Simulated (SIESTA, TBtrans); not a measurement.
# Transport through 7 layers of MgO(001) between V(100) leads (relaxed at zero bias, lead layers held), part 2 of 4

Which level of theory is enough for the transmission of 7 layers of MgO(001) between V(100) leads (relaxed at zero bias, lead layers held)? The current runs along the third cell vector; the first and last atoms are layers of the leads.

SIESTA 5.4.2 and TBtrans 5.4.2; PBE, numerical atomic orbitals (DZP), PseudoDojo norm-conserving files converted to PSML; other levels are named step by step (the session's first sound run).

So far. Step 2 (Relaxation with the leads held): The path lists 6 of the run's 7 geometries; the energy of the last one is missing from the table. From the first geometry to the last the energy changes by -0.323 eV.

### Step 3. The electrode

This step: PBE, numerical atomic orbitals (DZP), PseudoDojo norm-conserving files converted to PSML; periodic bulk run (SIESTA 5.4.2).

System of this step: principal layer of the lead. The cell holds 6 atoms: 6 V. Cell: a = 2.990 Å, b = 2.990 Å, c = 8.970 Å, α = 90.0°, β = 90.0°, γ = 90.0°. The structure's axis is c.

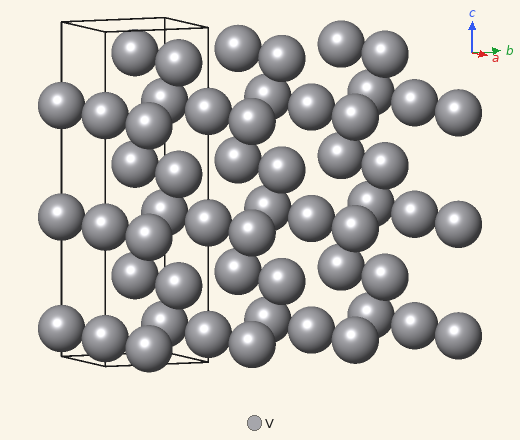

The cell of this step (vanadium grey). 2×3×1 cells are drawn. Some periodic images of atoms are drawn too.

First the electrode alone: a periodic run of one principal layer, saved for the self-energies. Its Fermi level is the reference for all that follows.

The input, ELEC.fdf:

```
SystemLabel ELEC
NumberOfAtoms 6
NumberOfSpecies 3
%block ChemicalSpeciesLabel
  1 23 V
  2 8 O
  3 12 Mg
%endblock ChemicalSpeciesLabel
LatticeConstant 1.0 Ang
%block LatticeVectors
  2.990000 0.000000 0.000000
  0.000000 2.990000 0.000000
  0.000000 0.000000 8.970000
%endblock LatticeVectors
AtomicCoordinatesFormat Ang
%block AtomicCoordinatesAndAtomicSpecies
  0.000000 0.000000 0.747500 1
  1.495000 1.495000 2.242500 1
  0.000000 0.000000 3.737500 1
  1.495000 1.495000 5.232500 1
  0.000000 0.000000 6.727500 1
  1.495000 1.495000 8.222500 1
%endblock AtomicCoordinatesAndAtomicSpecies
XC.Functional GGA
XC.Authors PBE
PAO.BasisSize DZP
PAO.EnergyShift 0.01 Ry
PAO.SplitNorm 0.15
Mesh.Cutoff 300 Ry
ElectronicTemperature 300 K
Spin non-polarized
MaxSCFIterations 200
SCF.MustConverge true
SCF.DM.Tolerance 0.0001
SCF.H.Tolerance 0.001 eV
SCF.Mixer.Method Pulay
SCF.Mixer.Weight 0.05
SCF.Mixer.History 10
WriteMullikenPop 1
%block kgrid.MonkhorstPack
  10 0 0 0.0
  0 10 0 0.0
  0 0 12 0.0
%endblock kgrid.MonkhorstPack
Diag.ParallelOverK true
TS.HS.Save true
TS.DE.Save true
```

Launch:

```bash
OMP_NUM_THREADS=1 mpirun -n 4 siesta ELEC.fdf > periodic.lead.out
```

The log of the run:

```text
[set-up: chosen lines alone; mixer, timer, moment and ruler lines and repeats of a warning are left out throughout]
                           *  WELCOME TO SIESTA  *
reinit: Reading from file ELEC.fdf
reinit: System Label: ELEC
Semicore shell(s) with  8 electrons included in the valence for V
Semicore shell(s) with  8 electrons included in the valence for Mg
%block PAO.Basis                 # Define Basis set
# WARNING: This information might be incomplete!
V                     5                    # Species label, number of l-shells
 n=3   0   1                         # n, l, Nzeta
   2.705
   1.000
 n=4   0   2                         # n, l, Nzeta
   7.341      5.463
   1.000      1.000
 n=3   1   1                         # n, l, Nzeta
   3.021
   1.000
 n=4   1   1                         # n, l, Nzeta
   7.341
   1.000
 n=3   2   2                         # n, l, Nzeta
   4.839      3.154
   1.000      1.000
O                     2                    # Species label, number of l-shells
 n=2   0   2                         # n, l, Nzeta
   3.532      2.299
   1.000      1.000
 n=2   1   2 P   1                   # n, l, Nzeta, Polarization, NzetaPol
   4.300      2.782
   1.000      1.000
Mg                    4                    # Species label, number of l-shells
 n=2   0   1                         # n, l, Nzeta
   2.332
   1.000
 n=3   0   2                         # n, l, Nzeta
   7.124      5.248
   1.000      1.000
 n=2   1   1                         # n, l, Nzeta
   2.593
   1.000
 n=3   1   1                         # n, l, Nzeta
   7.124
   1.000
%endblock PAO.Basis
siesta: System type = bulk
initatomlists: Number of atoms, orbitals, and projectors:      6   114   108
redata: Spin configuration                          = none
redata: Mesh Cutoff                                 =   300.0000 Ry
redata: Max. number of SCF Iter                     =      200
Total number of electrons:    78.000000
siesta: k-grid: Number of k-points = 660
Attempting to read DM from file... Failed...
InitMesh: MESH = 32 x 32 x 96 = 98304
InitMesh: Mesh cutoff (required, used) =   300.000   316.563 Ry
[...]
iscf     Eharris(eV)        E_KS(eV)     FreeEng(eV)     dDmax    Ef(eV) dHmax(eV)
   scf:    1   -11959.954222   -12036.269662   -12036.288496  1.303926 -5.269869  7.594590
   scf:    2   -12040.574528   -12038.461755   -12038.480502  0.026254 -5.426381  6.708131
   scf:    3   -12049.135493   -12046.202257   -12046.229291  0.187961 -6.685976  0.128820
   scf:    4   -12046.207005   -12046.207842   -12046.234335  0.006885 -6.641544  0.111483
   scf:    5   -12046.210424   -12046.209485   -12046.236016  0.011800 -6.669120  0.005116
   scf:    6   -12046.209677   -12046.209600   -12046.236062  0.001304 -6.667695  0.010356
   scf:    7   -12046.209608   -12046.209605   -12046.236071  0.000466 -6.670998  0.002498
   scf:    8   -12046.209602   -12046.209603   -12046.236072  0.000039 -6.671396  0.001246
   scf:    9   -12046.209603   -12046.209603   -12046.236072  0.000005 -6.671455  0.001036
mix: Pulay -- inversion failed, > SVD [rank/size] 4 / 8
   scf:   10   -12046.209603   -12046.209603   -12046.236072  0.000049 -6.671114  0.001761
   scf:   11   -12046.209603   -12046.209603   -12046.236072  0.000008 -6.671075  0.001820
   scf:   12   -12046.209600   -12046.209601   -12046.236072  0.000051 -6.671513  0.000526
SCF Convergence by DM+H criterion
max |DM_out - DM_in|         :     0.0000507764
max |H_out - H_in|      (eV) :     0.0005260529
SCF cycle converged after 12 iterations
[...]
siesta: E_KS(eV) =           -12046.2096
[...]
Max    0.000000    constrained
[...]
siesta: Final energy (eV):
siesta:  Band Struct. =   -2677.860837
siesta:       Kinetic =    4985.191040
siesta:       Hartree =    2337.886628
siesta:         Edftu =       0.000000
siesta:       Eso     =       0.000000
siesta:    Ext. field =       0.000000
siesta:         Exch. =   -1753.594513
siesta:         Corr. =    -116.062084
siesta:     Bulk bias =       0.000000
siesta:   Exch.-corr. =   -1869.656597
siesta:  Ion-electron =  -10451.710813
siesta:       Ion-ion =   -7047.919859
siesta:       Ekinion =       0.000000
siesta: D3 dispersion =       0.000000
siesta:         Total =  -12046.209601
siesta:         Fermi =      -6.671513
[...]
WARNING: BASIS_ENTHALPY and BASIS_HARRIS_ENTHALPY files are deprecated. They will be removed in future releases.
[...]
Mulliken Atomic Populations:
Atom #   charge [q] valence [e]  Species
     1    -0.000000   13.000000  V
     2     0.000000   13.000000  V
     3     0.000000   13.000000  V
     4    -0.000000   13.000000  V
     5    -0.000000   13.000000  V
     6     0.000000   13.000000  V
--------------------
 Total    -0.000000
[...]
Job completed
Job completed
```

Wall time 33 s (4 MPI ranks of Arm Neoverse V1, shared host); peak memory 0.78 GiB.

Numbers from this step:

- free energy: -12046.2361 eV
- Fermi energy: -6.672 eV
- orbitals: 114
- largest coupling past the next principal layer: 0 eV

SIESTA lists orbital radii in bohr. The longest on the lead's atoms, 7.34 bohr, is 3.88 Å, so two such orbitals overlap up to 7.77 Å; the nearest atoms of layers two apart are 10.68 Å apart. The projectors of the pseudopotentials let the Hamiltonian reach a little farther than the overlap.

A principal layer may touch only the next one. The stored Hamiltonian has no element past the next layer.

### Step 4. The junction at zero bias, case PBE, DZP, periodic

This step: PBE, numerical atomic orbitals (DZP), PseudoDojo norm-conserving files converted to PSML; periodic run of the junction (SIESTA 5.4.2).

System of this step: 7 layers of MgO(001) between V(100) leads as built, then relaxed. The cell holds 31 atoms: 17 V, 7 O and 7 Mg. Its edges and angles: a = 2.990 Å, b = 2.990 Å, c = 40.940 Å, α = 90.0°, β = 90.0°, γ = 90.0°. Regions: left electrode layer, 6 atoms (6 V); scattering region, 19 atoms (5 V, 7 O and 7 Mg); right electrode layer, 6 atoms (6 V). The structure's axis is c.

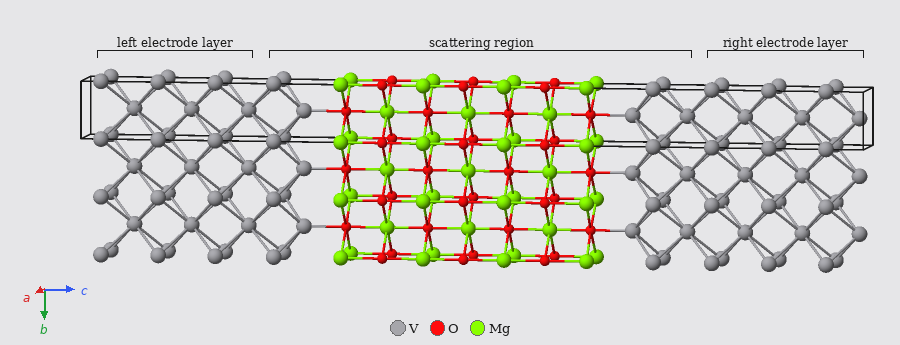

The cell of this step (vanadium grey, oxygen red, magnesium green). 1×3×1 cells are drawn. Some periodic images of atoms are drawn too.

The junction runs as a periodic cell, and its Hamiltonian is saved for the transmission.

The input, DEV.fdf:

```
SystemLabel DEV
NumberOfAtoms 31
NumberOfSpecies 3
%block ChemicalSpeciesLabel
  1 23 V
  2 8 O
  3 12 Mg
%endblock ChemicalSpeciesLabel
LatticeConstant 1.0 Ang
%block LatticeVectors
  2.990000 0.000000 0.000000
  0.000000 2.990000 0.000000
  0.000000 0.000000 40.940000
%endblock LatticeVectors
AtomicCoordinatesFormat Ang
%block AtomicCoordinatesAndAtomicSpecies
  0.000000 0.000000 0.747500 1
  1.495000 1.495000 2.242500 1
  0.000000 0.000000 3.737500 1
  1.495000 1.495000 5.232500 1
  0.000000 0.000000 6.727500 1
  1.495000 1.495000 8.222500 1
  -0.000000 -0.000000 9.785179 1
  1.495000 1.495000 11.115066 1
  1.495000 1.495000 13.325328 2
  -0.000000 0.000000 13.294927 3
  -0.000000 -0.000000 15.466291 2
  1.495000 1.495000 15.469417 3
  1.495000 1.495000 17.602317 2
  0.000000 -0.000000 17.609609 3
  -0.000000 0.000000 19.721292 2
  1.495000 1.495000 19.718399 3
  1.495000 1.495000 21.842904 2
  -0.000000 -0.000000 21.841531 3
  -0.000000 0.000000 23.980469 2
  1.495000 1.495000 23.981231 3
  1.495000 1.495000 26.118819 2
  0.000000 -0.000000 26.161495 3
  1.495000 1.495000 28.321329 1
  0.000000 0.000000 29.645700 1
  1.495000 1.495000 31.184897 1
  0.000000 0.000000 32.717500 1
  1.495000 1.495000 34.212500 1
  0.000000 0.000000 35.707500 1
  1.495000 1.495000 37.202500 1
  0.000000 0.000000 38.697500 1
  1.495000 1.495000 40.192500 1
%endblock AtomicCoordinatesAndAtomicSpecies
XC.Functional GGA
XC.Authors PBE
PAO.BasisSize DZP
PAO.EnergyShift 0.01 Ry
PAO.SplitNorm 0.15
Mesh.Cutoff 300 Ry
ElectronicTemperature 300 K
Spin non-polarized
MaxSCFIterations 200
SCF.MustConverge true
SCF.DM.Tolerance 0.0001
SCF.H.Tolerance 0.001 eV
SCF.Mixer.Method Pulay
SCF.Mixer.Weight 0.05
SCF.Mixer.History 10
WriteMullikenPop 1
%block kgrid.MonkhorstPack
  10 0 0 0.0
  0 10 0 0.0
  0 0 2 0.0
%endblock kgrid.MonkhorstPack
%block TS.Elecs
  Left
  Right
%endblock TS.Elecs
%block TS.Elec.Left
  HS ELEC.TSHS
  DM-init bulk
  chemical-potential Left
  semi-inf-direction -A3
  electrode-position 1
  bulk true
  Eta 0.0001 eV
  Out-of-core false
  tbt.Out-of-core false
%endblock TS.Elec.Left
%block TS.Elec.Right
  HS ELEC.TSHS
  DM-init bulk
  chemical-potential Right
  semi-inf-direction +A3
  electrode-position end -1
  bulk true
  Eta 0.0001 eV
  Out-of-core false
  tbt.Out-of-core false
%endblock TS.Elec.Right
%block TS.ChemPots
  Left
  Right
%endblock TS.ChemPots
%block TS.ChemPot.Left
  mu V/2
  contour.eq
    begin
      C-Left
      T-Left
    end
%endblock TS.ChemPot.Left
%block TS.Contour.C-Left
  part circle
  from -100.0 eV + V/2 to -10 kT + V/2
  points 40
  method g-legendre
%endblock TS.Contour.C-Left
%block TS.Contour.T-Left
  part tail
  from prev to inf
  points 10
  method g-fermi
%endblock TS.Contour.T-Left
%block TS.ChemPot.Right
  mu -V/2
  contour.eq
    begin
      C-Right
      T-Right
    end
%endblock TS.ChemPot.Right
%block TS.Contour.C-Right
  part circle
  from -100.0 eV - V/2 to -10 kT - V/2
  points 40
  method g-legendre
%endblock TS.Contour.C-Right
%block TS.Contour.T-Right
  part tail
  from prev to inf
  points 10
  method g-fermi
%endblock TS.Contour.T-Right
TS.Elecs.Neglect.Principal true
TS.Contours.Eq.Pole 2.5 eV
%block TS.Contours.nEq
  neq
%endblock TS.Contours.nEq
%block TS.Contour.nEq.neq
  part line
  from -|V|/2 - 5 kT to |V|/2 + 5 kT
  delta 0.02 eV
  method mid-rule
%endblock TS.Contour.nEq.neq
Diag.ParallelOverK true
SaveElectrostaticPotential true
DM.UseSaveDM true
SolutionMethod diagon
TS.HS.Save true
```

Launch:

```bash
OMP_NUM_THREADS=1 mpirun -n 4 siesta DEV.fdf > periodic.scf0.out
```

The log of the run:

```text
[set-up: chosen lines alone; mixer, timer, moment and ruler lines and repeats of a warning are left out throughout]
                           *  WELCOME TO SIESTA  *
reinit: Reading from file DEV.fdf
reinit: System Label: DEV
Semicore shell(s) with  8 electrons included in the valence for V
Semicore shell(s) with  8 electrons included in the valence for Mg
# WARNING: This information might be incomplete!
siesta: System type = bulk
initatomlists: Number of atoms, orbitals, and projectors:     31   477   453
redata: Spin configuration                          = none
redata: Mesh Cutoff                                 =   300.0000 Ry
redata: Max. number of SCF Iter                     =      200
Total number of electrons:   333.000000
siesta: k-grid: Number of k-points = 116
Attempting to read DM from file... Failed...
InitMesh: MESH = 32 x 32 x 432 = 442368
InitMesh: Mesh cutoff (required, used) =   300.000   307.733 Ry
[...]
iscf     Eharris(eV)        E_KS(eV)     FreeEng(eV)     dDmax    Ef(eV) dHmax(eV)
   scf:    1   -48020.957379   -48471.509505   -48471.550780  1.347898 -5.152696 83.053345
   scf:    2    -2828.886102   -34043.864717   -34043.922210  1.868219 -3.387483**********
   scf:    3   -45816.840805   -48440.809807   -48440.860654  1.705828 -4.927404112.670232
   scf:    4   -48451.717198   -48524.356779   -48524.405781  0.207393 -5.015290 73.978637
   scf:    5   -48572.301902   -48575.292518   -48575.343904  0.078735 -5.027185 19.386070
   scf:    6   -48578.125982   -48585.544901   -48585.596016  0.156030 -5.056856 21.520236
   scf:    7   -48586.112328   -48587.862312   -48587.919498  0.056789 -5.114660 27.050021
   scf:    8   -48600.914491   -48596.517151   -48596.572629  0.061650 -5.210596 12.627560
   scf:    9   -48582.114347   -48597.095451   -48597.150689  0.175007 -5.443541 21.240081
   scf:   10   -48608.789327   -48604.682268   -48604.744537  0.057807 -5.485458 11.695720
   scf:   11   -48606.047760   -48606.431325   -48606.493560  0.038872 -5.450393  2.957431
   scf:   12   -48601.903715   -48605.156818   -48605.220263  0.065897 -5.455389 11.695333
   scf:   13   -48606.225809   -48606.661057   -48606.723216  0.034096 -5.365714  3.962565
   scf:   14   -48605.913904   -48606.613594   -48606.675887  0.020497 -5.347898  4.625313
   scf:   15   -48606.665118   -48606.817838   -48606.879946  0.010966 -5.335839  1.333851
   scf:   16   -48606.841417   -48606.838484   -48606.900748  0.003904 -5.335853  0.680315
   scf:   17   -48606.862030   -48606.852628   -48606.914856  0.006747 -5.333730  0.518492
   scf:   18   -48606.859057   -48606.859218   -48606.921468  0.005425 -5.333118  0.499304
   scf:   19   -48606.860491   -48606.863700   -48606.925974  0.004199 -5.335052  0.397621
   scf:   20   -48606.863701   -48606.864608   -48606.926914  0.001516 -5.335821  0.325107
   scf:   21   -48606.866291   -48606.865707   -48606.927954  0.001780 -5.336263  0.213995
   scf:   22   -48606.868069   -48606.867116   -48606.929238  0.005782 -5.338579  0.071357
   scf:   23   -48606.867287   -48606.867255   -48606.929341  0.000989 -5.338351  0.047259
   scf:   24   -48606.867306   -48606.867284   -48606.929367  0.000176 -5.338685  0.034388
   scf:   25   -48606.867365   -48606.867328   -48606.929403  0.000397 -5.338915  0.019505
   scf:   26   -48606.867374   -48606.867355   -48606.929426  0.000363 -5.339129  0.012764
   scf:   27   -48606.867383   -48606.867376   -48606.929442  0.000458 -5.339494  0.026803
   scf:   28   -48606.867363   -48606.867375   -48606.929439  0.000201 -5.339286  0.013733
   scf:   29   -48606.867407   -48606.867396   -48606.929453  0.000510 -5.339436  0.015327
   scf:   30   -48606.867403   -48606.867399   -48606.929455  0.000071 -5.339407  0.009125
   scf:   31   -48606.867403   -48606.867402   -48606.929456  0.000024 -5.339394  0.005924
   scf:   32   -48606.867406   -48606.867404   -48606.929456  0.000043 -5.339358  0.002633
   scf:   33   -48606.867403   -48606.867403   -48606.929456  0.000020 -5.339388  0.002288
   scf:   34   -48606.867404   -48606.867404   -48606.929457  0.000017 -5.339390  0.001350
   scf:   35   -48606.867402   -48606.867403   -48606.929457  0.000049 -5.339402  0.002120
   scf:   36   -48606.867402   -48606.867403   -48606.929457  0.000027 -5.339414  0.001499
   scf:   37   -48606.867402   -48606.867402   -48606.929457  0.000013 -5.339415  0.001407
   scf:   38   -48606.867403   -48606.867402   -48606.929457  0.000008 -5.339413  0.001140
   scf:   39   -48606.867402   -48606.867402   -48606.929457  0.000035 -5.339411  0.000764
SCF Convergence by DM+H criterion
max |DM_out - DM_in|         :     0.0000345025
max |H_out - H_in|      (eV) :     0.0007641599
SCF cycle converged after 39 iterations
[...]
siesta: E_KS(eV) =           -48606.8674
[...]
Max    0.320377    constrained
[...]
siesta: Final energy (eV):
siesta:  Band Struct. =  -11339.273430
siesta:       Kinetic =   22723.475594
siesta:       Hartree =   16249.680896
siesta:         Edftu =       0.000000
siesta:       Eso     =       0.000000
siesta:    Ext. field =       0.000000
siesta:         Exch. =   -7160.089306
siesta:         Corr. =    -461.921061
siesta:     Bulk bias =       0.000000
siesta:   Exch.-corr. =   -7622.010367
siesta:  Ion-electron =  -58339.807568
siesta:       Ion-ion =  -21618.205958
siesta:       Ekinion =       0.000000
siesta: D3 dispersion =       0.000000
siesta:         Total =  -48606.867402
siesta:         Fermi =      -5.339411
siesta: Atomic forces (eV/Ang):
siesta:      1   -0.000000   -0.000000    0.066292
siesta:      2   -0.000000   -0.000000   -0.072126
siesta:      3   -0.000000   -0.000000   -0.039126
siesta:      4    0.000000   -0.000000    0.186214
siesta:      5   -0.000000    0.000000   -0.213969
siesta:      6    0.000000   -0.000000    0.320377
siesta:      7   -0.000000    0.000000    0.175799
siesta:      8   -0.000000    0.000000   -0.296277
siesta:      9   -0.000000   -0.000000   -0.041522
siesta:     10   -0.000000   -0.000000   -0.200342
siesta:     11    0.000000   -0.000000   -0.070360
siesta:     12    0.000000   -0.000000   -0.081337
siesta:     13    0.000000    0.000000   -0.030451
siesta:     14   -0.000000    0.000000   -0.079524
siesta:     15    0.000000   -0.000000   -0.015454
siesta:     16    0.000000    0.000000    0.045537
siesta:     17    0.000000    0.000000    0.012178
siesta:     18    0.000000   -0.000000    0.102436
siesta:     19    0.000000    0.000000    0.108827
siesta:     20   -0.000000   -0.000000   -0.077319
siesta:     21    0.000000   -0.000000    0.075144
siesta:     22   -0.000000    0.000000   -0.044473
siesta:     23    0.000000    0.000000    0.273262
siesta:     24    0.000000   -0.000000   -0.198160
siesta:     25   -0.000000   -0.000000   -0.033482
siesta:     26   -0.000000   -0.000000    0.078698
siesta:     27   -0.000000    0.000000   -0.222784
siesta:     28    0.000000    0.000000    0.007620
siesta:     29    0.000000   -0.000000    0.088213
siesta:     30    0.000000    0.000000   -0.060948
siesta:     31   -0.000000   -0.000000   -0.005610
siesta: ----------------------------------------
siesta:    Tot    0.000000    0.000000   -0.242666
[...]
WARNING: BASIS_ENTHALPY and BASIS_HARRIS_ENTHALPY files are deprecated. They will be removed in future releases.
[...]
Mulliken Atomic Populations:
Atom #   charge [q] valence [e]  Species
     1     0.000401   12.999599  V
     2     0.000093   12.999907  V
     3    -0.002119   13.002119  V
     4     0.002102   12.997898  V
     5     0.002279   12.997721  V
     6     0.004991   12.995009  V
     7    -0.021989   13.021989  V
     8     0.198906   12.801094  V
     9    -0.833370    6.833370  O
    10     0.664603    9.335397  Mg
    11    -0.904049    6.904049  O
    12     0.896699    9.103301  Mg
    13    -0.919146    6.919146  O
    14     0.913260    9.086740  Mg
    15    -0.923722    6.923722  O
    16     0.919209    9.080791  Mg
    17    -0.915470    6.915470  O
    18     0.912053    9.087947  Mg
    19    -0.902836    6.902836  O
    20     0.896929    9.103071  Mg
    21    -0.835097    6.835097  O
    22     0.659470    9.340530  Mg
    23     0.199635   12.800365  V
    24    -0.021760   13.021760  V
    25     0.005534   12.994466  V
    26     0.003314   12.996686  V
    27     0.002426   12.997574  V
    28    -0.003026   13.003026  V
    29     0.000536   12.999464  V
    30    -0.000241   13.000241  V
    31     0.000383   12.999617  V
--------------------
 Total    -0.000000
[...]
Job completed
Job completed
```

It took 8.2 min on 4 MPI ranks; peak memory 1.2 GiB.

Numbers from this step:

```yaml
free_energy: -48606.9295 eV
fermi_energy: -5.339 eV
orbitals: 477
lead_step: 0.009250 eV
```

(Part 2 of 4 ends here.)

[Logs are printed without paths, hosts, clocks, repeated set-up lines and the standing remarks that a program may print on its own settings, such as how far it seeks lower states.]

[Hosts, paths, dates, database ids (printed as entryN), source tags and the programs' standing remarks are cut or masked in the printed files.]

[The hand estimate by Mott's formula is printed only where it lies within 25 % of the full integral.]
